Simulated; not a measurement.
CH4CaFN (SMILES C[NH][Ca][F])

```xyz
8

C    -1.5411   -0.2588    1.2032
Ca    0.9773    1.7726    0.6412
F     2.5205    1.0987   -0.3903
N    -0.9179    1.0342    1.3490
H    -2.5105   -0.2416    0.6591
H    -1.7396   -0.7829    2.1634
H    -0.8883   -0.9389    0.6239
H    -1.5527    1.6281    1.8871
```

Geometry: PBE0-D3(BJ)/def2-SVP.

All numbers below come from an electronic-structure code, isolated molecule in a Gaussian basis; Kohn-Sham density functional theory, functional PBE0.

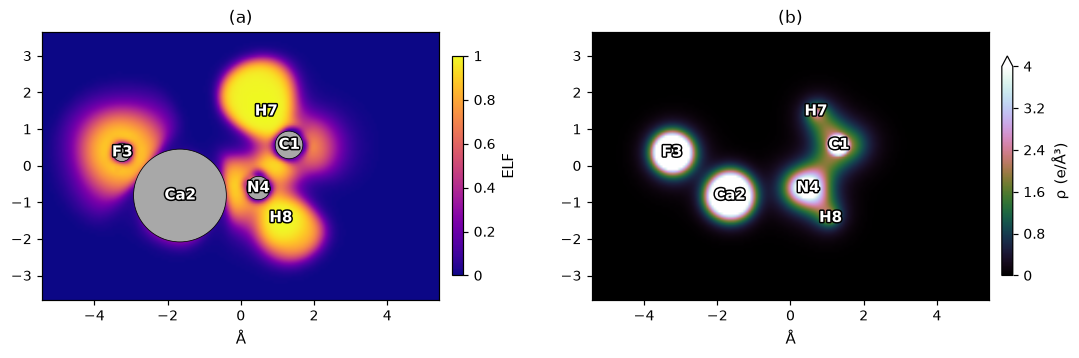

Figure 1. (a) electron localisation function; (b) total electron density on the plane of atoms Ca2, N4 and H8. Grey discs cover the atomic cores in the ELF map.

What does the map show?

Answer. Atoms in the plane: C, Ca, F, N and H. C–N (1.44 Å): ρ is about 1.9 e/Å³ halfway; the ELF peaks at about 0.90 between the atoms: localised, covalent bonding. Ca–F (1.97 Å): ρ is about 0.61 e/Å³ halfway; the ELF peaks at about 0.85 in the valence shell of F, 0.5 Å from its nucleus, and drops to about 0.15 between the two atoms; a closed-shell, largely ionic contact. Ca–N (2.15 Å): ρ is about 0.48 e/Å³ halfway; the ELF peaks at about 0.90 in the valence shell of N, 0.6 Å from its nucleus, and is about 0.15 at the midpoint (an ionic contact with no shared pair). N–H (1.02 Å): ρ at the midpoint is about 2.7 e/Å³; the ELF climbs to about 1 towards the hydrogen, as it does in any bond to H (an ordinary covalent bond to hydrogen). C–H (1.11 Å): the density is about 1.9 e/Å³ at the midpoint; the ELF climbs to about 1 towards the hydrogen; a covalent bond by its length.

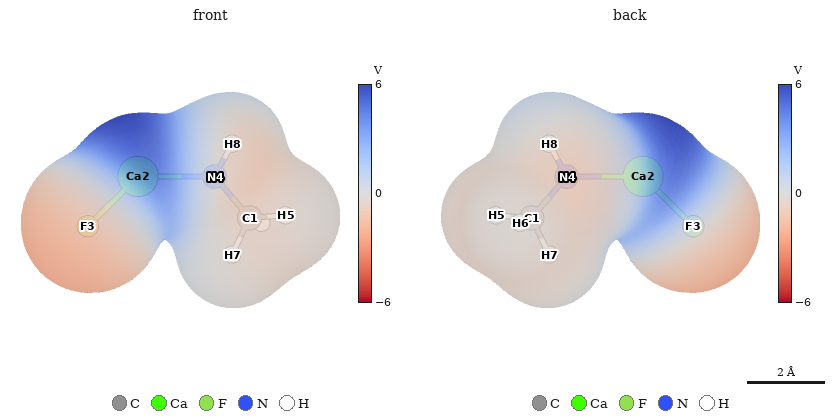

Figure 2. The molecular electrostatic potential painted on the density surface at 0.001 e/bohr³, seen from the front and from behind; the colour scale runs from red (negative) to blue (positive).

Describe the electrostatic potential map.

Answer. The most negative region (about −2.1 V, or −48 kcal/mol for a unit charge) lies over F3, the most positive (about +5.9 V, or +136 kcal/mol for a unit charge) over Ca2.

How polar is the molecule by this calculation?

Answer. Its dipole moment is 4.93 D.

The run behind this (8 atoms in its input) took 4.8 s (wall time) on 2 threads of Arm Neoverse V1. Command: `dft run input.yaml --threads 2 --pin off --max-ram 4350MiB --events-out events.jsonl --progress --plain --runs-dir runs`. The host was shared, so the time is rough. The program was a development build.
